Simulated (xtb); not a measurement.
C₃H₇NSi: geometry relaxation (part 3 of 3)

The same run, continued: C₃H₇NSi; GFN2-xTB (xtb 6.7.1 later snapshot). 

Geometry of the input (Å):
```
C  -1.8956  0.3810  -0.0312
Si -0.2043  0.0428  0.7534
C  1.0374  -0.8737  -0.3257
C  1.8059  0.3396  -0.2003
N  1.1604  1.2882  0.3726
H  -2.3528  1.2290  0.4985
H  -2.5728  -0.4412  -0.0683
H  -1.8308  0.7680  -1.1590
H  -0.1619  -0.4579  2.0018
H  0.7670  -1.2019  -1.4174
H  1.6220  -1.7730  0.1993
H  2.7128  0.6699  -0.7009
```

### Output, continued
```
         #    Occupation            Energy/Eh            Energy/eV
      -------------------------------------------------------------
         1        2.0000           -0.7506451             -20.4261
       ...           ...                  ...                  ...
         8        2.0000           -0.4755927             -12.9415
         9        2.0000           -0.4735356             -12.8856
        10        2.0000           -0.4430831             -12.0569
        11        2.0000           -0.4365553             -11.8793
        12        2.0000           -0.4192481             -11.4083
        13        2.0000           -0.3920539             -10.6683
        14        2.0000           -0.3558727              -9.6838 (HOMO)
        15                         -0.2456667              -6.6849 (LUMO)
        16                         -0.1944820              -5.2921
        17                         -0.1468526              -3.9961
        18                         -0.1211997              -3.2980
        19                         -0.0581436              -1.5822
       ...                                ...                  ...
        32                          0.7169308              19.5087
      -------------------------------------------------------------
                  HL-Gap            0.1102060 Eh            2.9989 eV
             Fermi-level           -0.3007697 Eh           -8.1844 eV

 SCC (total)                   0 d,  0 h,  0 min,  0.005 sec
 SCC setup                      ...        0 min,  0.000 sec (  1.737%)
 Dispersion                     ...        0 min,  0.000 sec (  0.758%)
 classical contributions        ...        0 min,  0.000 sec (  0.240%)
 integral evaluation            ...        0 min,  0.001 sec ( 19.878%)
 iterations                     ...        0 min,  0.001 sec ( 29.605%)
 molecular gradient             ...        0 min,  0.002 sec ( 46.058%)
 printout                       ...        0 min,  0.000 sec (  1.435%)

         :::::::::::::::::::::::::::::::::::::::::::::::::::::
         ::                     SUMMARY                     ::
         :::::::::::::::::::::::::::::::::::::::::::::::::::::
         :: total energy             -14.583872769095 Eh    ::
         :: gradient norm              0.000480984025 Eh/a0 ::
         :: HOMO-LUMO gap              2.998857774527 eV    ::
         ::.................................................::
         :: SCC energy               -14.787559084868 Eh    ::
         :: -> isotropic ES            0.031484806269 Eh    ::
         :: -> anisotropic ES          0.004615525385 Eh    ::
         :: -> anisotropic XC          0.011323390015 Eh    ::
         :: -> dispersion             -0.006830517671 Eh    ::
         :: repulsion energy           0.203686315773 Eh    ::
         :: add. restraining           0.000000000000 Eh    ::
         :: total charge              -0.000000000000 e     ::
         :::::::::::::::::::::::::::::::::::::::::::::::::::::

           -------------------------------------------------
          |                Property Printout                |
           -------------------------------------------------

    * Orbital Energies and Occupations

         #    Occupation            Energy/Eh            Energy/eV
      -------------------------------------------------------------
         1        2.0000           -0.7506451             -20.4261
         2        2.0000           -0.6132328             -16.6869
         3        2.0000           -0.5822617             -15.8441
         4        2.0000           -0.5694979             -15.4968
         5        2.0000           -0.5217867             -14.1985
         6        2.0000           -0.4964964             -13.5104
         7        2.0000           -0.4942857             -13.4502
         8        2.0000           -0.4755927             -12.9415
         9        2.0000           -0.4735356             -12.8856
        10        2.0000           -0.4430831             -12.0569
        11        2.0000           -0.4365553             -11.8793
        12        2.0000           -0.4192481             -11.4083
        13        2.0000           -0.3920539             -10.6683
        14        2.0000           -0.3558727              -9.6838 (HOMO)
        15                         -0.2456667              -6.6849 (LUMO)
        16                         -0.1944820              -5.2921
        17                         -0.1468526              -3.9961
        18                         -0.1211997              -3.2980
        19                         -0.0581436              -1.5822
        20                         -0.0437489              -1.1905
        21                          0.1045358               2.8446
        22                          0.1638445               4.4584
        23                          0.1943598               5.2888
        24                          0.2213149               6.0223
        25                          0.2301097               6.2616
       ...                                ...                  ...
        32                          0.7169308              19.5087
      -------------------------------------------------------------
                  HL-Gap            0.1102060 Eh            2.9989 eV
             Fermi-level           -0.3007697 Eh           -8.1844 eV

     #   Z          covCN         q      C6AA      α(0)
     1   6          3.651    -0.201    24.836     7.157
     2  14          4.111     0.526    96.040    18.739
     3   6          3.730    -0.181    24.143     7.014
     4   6          3.443     0.085    21.617     7.052
     5   7          1.761    -0.355    30.039     8.114
     6   1          0.925     0.036     2.508     2.477
     7   1          0.925     0.034     2.530     2.487
     8   1          0.925     0.046     2.368     2.406
     9   1          0.919    -0.066     4.503     3.319
    10   1          0.925     0.030     2.592     2.518
    11   1          0.925     0.024     2.677     2.559
    12   1          0.925     0.023     2.689     2.564

 Mol. C6AA /au·bohr⁶  :       1702.697399
 Mol. C8AA /au·bohr⁸  :      50903.614385
 Mol. α(0) /au        :         66.406616

Wiberg/Mayer (AO) data.
largest (>0.10) Wiberg bond orders for each atom

 ---------------------------------------------------------------------------
     #   Z sym  total        # sym  WBO       # sym  WBO       # sym  WBO
 ---------------------------------------------------------------------------
     1   6      3.986 --     7      0.992     6      0.992     8      0.985
                             2      0.892
     2  14      3.617 --     5      0.977     1      0.892     9      0.869
                             3      0.833
     3   6      3.965 --     4      1.061    11      0.969    10      0.965
                             2      0.833
     4   6      3.953 --     5      1.895     3      1.061    12      0.957
     5   7      3.050 --     4      1.895     2      0.977
     6   1      0.999 --     1      0.992
     7   1      0.999 --     1      0.992
     8   1      0.998 --     1      0.985
     9   1      0.996 --     2      0.869
    10   1      0.999 --     3      0.965
    11   1      0.999 --     3      0.969
    12   1      0.999 --     4      0.957
 ---------------------------------------------------------------------------

Topologies differ in total number of bonds
Writing topology from bond orders to xtbtopo.mol

molecular dipole:
                 x           y           z       tot (Debye)
 q only:       -0.518      -0.518       0.112
   full:       -0.371      -0.796      -0.273       2.338
molecular quadrupole (traceless):
                xx          xy          yy          xz          yz          zz
 q only:       -0.030      -1.453      -1.427      -1.146      -0.809       1.457
  q+dip:        1.745      -2.903      -3.366      -1.897      -1.547       1.621
   full:        2.549      -3.461      -3.994      -1.896      -1.452       1.446

           -------------------------------------------------
          |                Geometry Summary                 |
           -------------------------------------------------

      molecular mass/u    :       85.1799949
   center of mass at/Å    :        0.2294089       0.1825631       0.1989879
  moments of inertia/u·Å² :        0.6181535E+02   0.1580707E+03   0.1793570E+03
rotational constants/cm⁻¹ :        0.2727095E+00   0.1066462E+00   0.9398927E-01

 * 12 selected distances

     #   Z          #   Z                                           value/Å
     1   6          2  14                                         1.8904252
     2  14          3   6                                         1.9335798 (max)
     3   6          4   6                                         1.4917983
     2  14          5   7                                         1.7956428
     4   6          5   7                                         1.2772359
     1   6          6   1                                         1.0844607
     1   6          7   1                                         1.0847498
     1   6          8   1                                         1.0853337
     2  14          9   1                                         1.4594089
     3   6         10   1                                         1.0877396
     3   6         11   1                                         1.0873205
     4   6         12   1                                         1.0832932 (min)

 * 6 distinct bonds (by element types)

   Z      Z             #   av. dist./Å        max./Å        min./Å
   1 H    6 C           6     1.0854829     1.0877396     1.0832932
   6 C    6 C           1     1.4917983     1.4917983     1.4917983
   6 C    7 N           1     1.2772359     1.2772359     1.2772359
   1 H   14 Si          1     1.4594089     1.4594089     1.4594089
   6 C   14 Si          2     1.9120025     1.9335798     1.8904252
   7 N   14 Si          1     1.7956428     1.7956428     1.7956428

optimized geometry written to: xtbopt.xyz

           -------------------------------------------------
          | TOTAL ENERGY              -14.583872769095 Eh   |
          | GRADIENT NORM               0.000480984025 Eh/α |
          | HOMO-LUMO GAP               2.998857774527 eV   |
           -------------------------------------------------

------------------------------------------------------------------------
------------------------------------------------------------------------
 total:
 *  cpu-time:     0 d,  0 h,  0 min,  0.080 sec
 * ratio c/w:     0.999 speedup
 SCF:
 *  cpu-time:     0 d,  0 h,  0 min,  0.009 sec
 * ratio c/w:     0.998 speedup
 ANC optimizer:
 *  cpu-time:     0 d,  0 h,  0 min,  0.061 sec
 * ratio c/w:     0.999 speedup
```

### Trajectory as extended XYZ (Å, eV, eV/Å), 8 frames, from step=0 to step=7
```
12
Properties=species:S:1:pos:R:3 step=0 energy=-395.99340
C    -1.8956    0.3810   -0.0312
Si   -0.2043    0.0428    0.7534
C     1.0374   -0.8737   -0.3257
C     1.8059    0.3396   -0.2003
N     1.1604    1.2882    0.3726
H    -2.3528    1.2290    0.4985
H    -2.5728   -0.4412   -0.0683
H    -1.8308    0.7680   -1.1590
H    -0.1619   -0.4579    2.0018
H     0.7670   -1.2019   -1.4174
H     1.6220   -1.7730    0.1993
H     2.7128    0.6699   -0.7009
12
Properties=species:S:1:pos:R:3 step=1 energy=-396.71135
C    -1.9034    0.4124   -0.0504
Si   -0.2175    0.0420    0.7172
C     1.0604   -0.8995   -0.3385
C     1.7941    0.3663   -0.2605
N     1.1362    1.2563    0.3913
H    -2.3737    1.2276    0.4967
H    -2.5659   -0.4389   -0.0563
H    -1.8083    0.7536   -1.1157
H    -0.1926   -0.4459    2.0610
H     0.8059   -1.2106   -1.3758
H     1.6043   -1.7568    0.1485
H     2.7477    0.6645   -0.6947
12
Properties=species:S:1:pos:R:3 step=2 energy=-396.83063
C    -1.8966    0.4309   -0.0664
Si   -0.2192    0.0324    0.7048
C     1.0799   -0.9250   -0.3463
C     1.7934    0.3748   -0.2731
N     1.0979    1.2259    0.3825
H    -2.3805    1.2209    0.4967
H    -2.5504   -0.4366   -0.0490
H    -1.8063    0.7661   -1.0804
H    -0.2310   -0.4213    2.0942
H     0.8312   -1.2107   -1.3566
H     1.6139   -1.7367    0.1126
H     2.7549    0.6502   -0.6961
12
Properties=species:S:1:pos:R:3 step=3 energy=-396.84373
C    -1.8981    0.4325   -0.0597
Si   -0.2181    0.0318    0.7060
C     1.0821   -0.9279   -0.3504
C     1.7907    0.3785   -0.2746
N     1.0915    1.2232    0.3838
H    -2.3853    1.2208    0.5043
H    -2.5494   -0.4359   -0.0450
H    -1.7918    0.7652   -1.0865
H    -0.2496   -0.4075    2.1018
H     0.8309   -1.2111   -1.3688
H     1.6307   -1.7452    0.1084
H     2.7537    0.6466   -0.6964
12
Properties=species:S:1:pos:R:3 step=4 energy=-396.84639
C    -1.8953    0.4301   -0.0579
Si   -0.2143    0.0346    0.7095
C     1.0842   -0.9276   -0.3530
C     1.7918    0.3824   -0.2745
N     1.0922    1.2214    0.3883
H    -2.3834    1.2195    0.5023
H    -2.5461   -0.4378   -0.0437
H    -1.7970    0.7657   -1.0861
H    -0.2656   -0.4000    2.1068
H     0.8293   -1.2111   -1.3728
H     1.6367   -1.7477    0.1025
H     2.7548    0.6414   -0.6987
12
Properties=species:S:1:pos:R:3 step=5 energy=-396.84703
C    -1.8939    0.4290   -0.0573
Si   -0.2126    0.0363    0.7113
C     1.0840   -0.9259   -0.3549
C     1.7932    0.3841   -0.2743
N     1.0958    1.2206    0.3931
H    -2.3827    1.2188    0.5024
H    -2.5431   -0.4399   -0.0417
H    -1.7965    0.7617   -1.0867
H    -0.2760   -0.3965    2.1071
H     0.8270   -1.2092   -1.3739
H     1.6364   -1.7458    0.0994
H     2.7556    0.6379   -0.7017
12
Properties=species:S:1:pos:R:3 step=6 energy=-396.84733
C    -1.8921    0.4276   -0.0575
Si   -0.2112    0.0363    0.7135
C     1.0830   -0.9240   -0.3565
C     1.7939    0.3850   -0.2742
N     1.1002    1.2200    0.3988
H    -2.3810    1.2189    0.5000
H    -2.5405   -0.4418   -0.0386
H    -1.7963    0.7575   -1.0874
H    -0.2840   -0.3941    2.1074
H     0.8244   -1.2066   -1.3749
H     1.6353   -1.7438    0.0971
H     2.7556    0.6359   -0.7050
12
Properties=species:S:1:pos:R:3 step=7 energy=-396.84740
C    -1.8905    0.4272   -0.0579
Si   -0.2107    0.0350    0.7156
C     1.0816   -0.9231   -0.3572
C     1.7934    0.3853   -0.2740
N     1.1022    1.2193    0.4026
H    -2.3793    1.2202    0.4973
H    -2.5392   -0.4419   -0.0362
H    -1.7932    0.7532   -1.0885
H    -0.2873   -0.3935    2.1086
H     0.8222   -1.2048   -1.3753
H     1.6343   -1.7430    0.0951
H     2.7538    0.6371   -0.7074
```

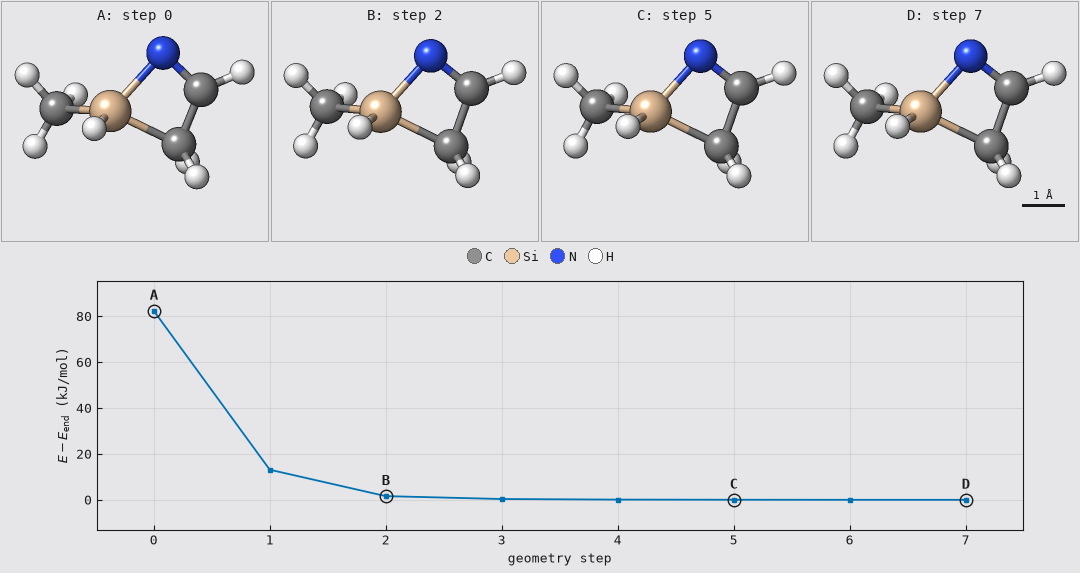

*Frames of the relaxation (ball-and-stick view, seen at a tilt) above the curves, on which the letters mark them (steps are counted from 0).*

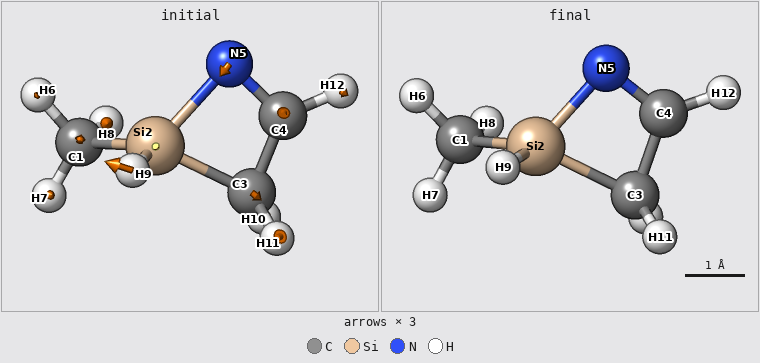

*Before (left) and after (right) the relaxation, at one scale (ball-and-stick view, seen at a tilt). The orange arrows give the displacements, magnified 3 times.*

H9 moves most after the best rigid fit: 0.18 Å. Largest moves by element: H 0.18 Å, N 0.10 Å, C 0.09 Å, Si 0.04 Å. Among the contacts that change: Si2–H9 1.346 → 1.459 Å, C1–H8 1.194 → 1.085 Å, Si2–N5 1.886 → 1.796 Å, C3–H10 1.172 → 1.088 Å. Among the angles that change: N5–C4–H12 113.6° → 122.7°, C3–Si2–H9 109.3° → 114.8°, Si2–C1–H7 116.3° → 110.9°. The energy falls by 82.4 kJ/mol in 7 geometry steps. (Atoms are counted from 1 in the order of the input.)

### Summary

| quantity | value |
| --- | --- |
| outcome | converged |
| electrons treated | 28 |
| total energy | −14.583873 hartree |
| dispersion energy | −0.006831 hartree |
| basis functions | 33 |
| HOMO | −9.68 eV |
| LUMO | −6.68 eV |
| dipole moment | 2.34 D |
| peak memory | 0.073 GiB |

### Remarks

Settings noted for this run: method = gfn2-xtb; task = optimise; x = {"model_hessian": "lindh-d2"}; opt_level = normal; partner = base.
